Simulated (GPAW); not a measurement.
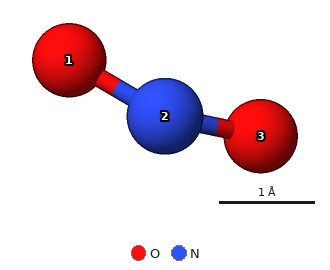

Figure 1. The input geometry (ball-and-stick view, seen at an oblique angle; atoms are numbered from 1 in the order of the input). Bond lengths as drawn: N–O 1.18 Å.

Run report: NO2, property calculation

NO2 (nitrogen dioxide), multiplicity 2, SMILES [O]N=O, computed with vdW-DF/dzp, UKS, scalar-relativistic datasets (GPAW 26.7.0).

The geometry comes from this level: GFN2-xTB.

The input (run.py):
```python
import numpy as np
from ase.io import read
from ase.units import Debye
from gpaw import GPAW
from gpaw.utilities.adjust_cell import adjust_cell

mol = read("mol.sdf")
adjust_cell(mol, 4.5, h=0.2)
mol.set_initial_magnetic_moments([1 / len(mol)] * len(mol))

calc = GPAW(mode="lcao",
            basis="dzp",
            h=0.2,
            xc={"name": "vdW-DF", "backend": "libvdwxc"},
            occupations={"name": "fermi-dirac", "width": 0.0, "fixmagmom": True},
            mixer={"name": "msr1", "beta": 0.05, "nmaxold": 10, "weight": 50.0},
            convergence={"density": 0.01, "eigenstates": 0.0001, "energy": 0.01},
            maxiter=100,
            poissonsolver={"name": "fd"},
            symmetry="off",
            txt="mol.txt")
mol.calc = calc

energy = mol.get_potential_energy()
print(f"Energy                  {energy:.5f} eV")
forces = mol.get_forces()
print("Forces (eV/Ang)")
for symbol, f in zip(mol.symbols, forces):
    print(f'{symbol:2} {f[0]:9.4f} {f[1]:9.4f} {f[2]:9.4f}')
dipole = mol.get_dipole_moment() / Debye
print(f"Dipole                  {np.linalg.norm(dipole):.3f} D")
print("Moments:", mol.get_magnetic_moments().round(3))
```

File mol.sdf:
```

     RDKit          3D

  3  2  0  0  0  0  0  0  0  0999 V2000
    0.2017   -1.0924   -0.0049 O   0  0  0  0  0  1  0  0  0  0  0  0
   -0.2479   -0.0084   -0.1362 N   0  0  0  0  0  2  0  0  0  0  0  0
    0.0462    1.1008    0.1411 O   0  0  0  0  0  1  0  0  0  0  0  0
  2  1  1  0
  3  2  1  0
M  RAD  3   1   2   2   2   3   2
M  END
$$$$
```

Hardware: 1 thread of Intel Xeon (Granite Rapids), 32 GiB of memory available, shared host.

Command:
```bash
OMP_NUM_THREADS=1 python run.py
```

Output:
```
Energy                  -33.73763 eV
Forces (eV/Ang)
O     2.2423   -4.1869    0.8147
N    -4.0932   -0.2059   -1.9883
O     1.6734    4.3538    1.3630
Dipole                  0.180 D
Moments: [0.189 0.182 0.189]
```

Key numbers:

```json
{"quantity": "outcome", "value": "converged"}
{"quantity": "energy relative to the program's reference atoms", "value": "−33.7376 eV"}
{"quantity": "basis functions", "value": "39"}
{"quantity": "largest force", "value": "4.859 eV/Å"}
{"quantity": "dipole moment", "value": "0.18 D"}
{"quantity": "wall time", "value": "15 s"}
{"quantity": "peak memory", "value": "1 GiB"}
```

Remarks:

Settings chosen away from the usual ones: conv set to {"density": 0.01, "eigenstates": 0.0001, "energy": 0.01}; mixer set to msr1; beta set to 0.05; nmaxold set to 10; weight set to 50.0.
